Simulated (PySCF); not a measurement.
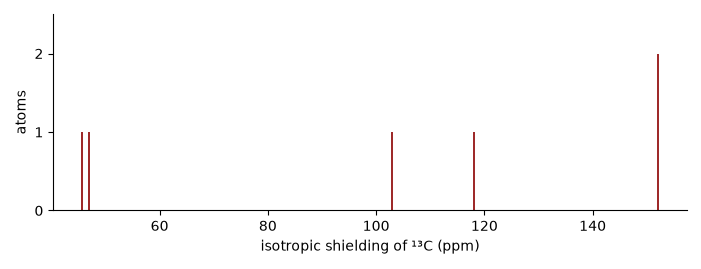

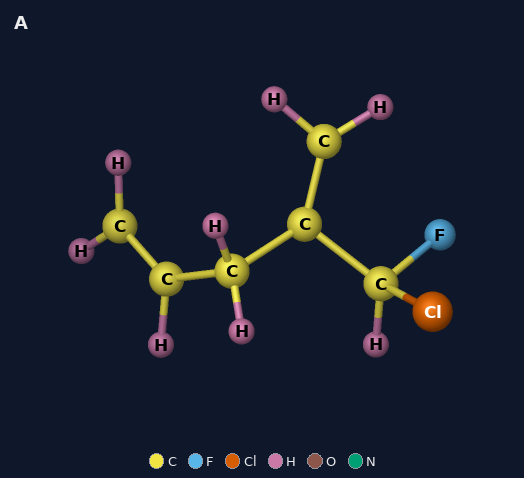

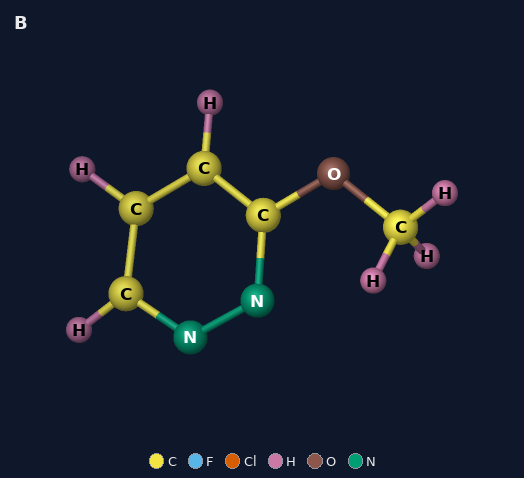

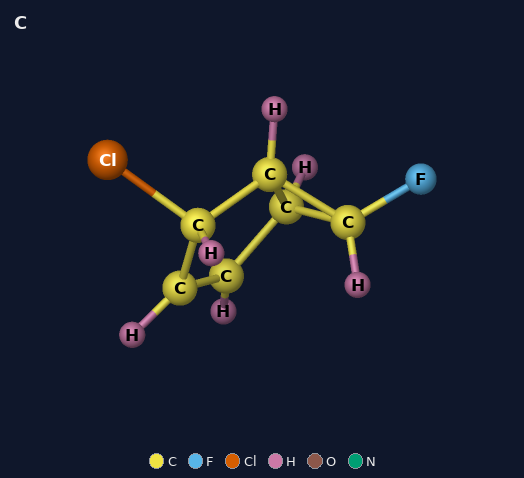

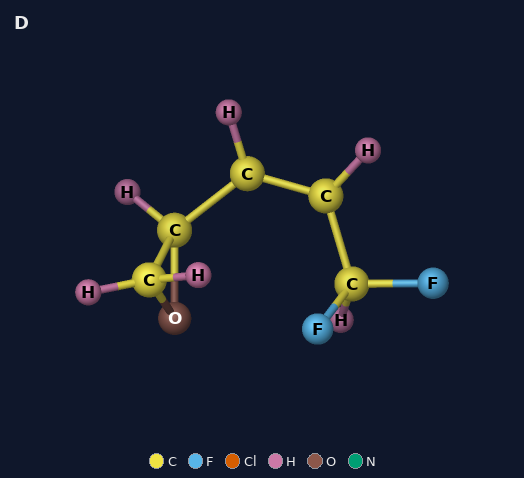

The sticks are computed shieldings of one of the molecules, for one fixed geometry (GFN2-xTB) with near-equal lines merged to their mean. Low shielding means a high chemical shift. Method: GIAO PBE0/pcSseg-1 NMR shielding, non-relativistic, gas phase (PySCF 2.14.0).

### Which molecule gives this pattern?

C, `F[C@@H]1[C@H]2C=C[C@H](Cl)[C@@H]12`. Its 6 C atoms give lines at 45.7, 46.9, 103.0, 118.2, 152.1 (2 atoms) ppm.

Cost: 4 timed runs behind this (PBE0/pcSseg-1 NMR shielding; inputs of 14 to 16 atoms) took 28 to 56 s of wall time each, on one thread of Arm Neoverse V1 or Intel Xeon at 2.5 GHz. The hosts were shared with other jobs, which can slow a run.
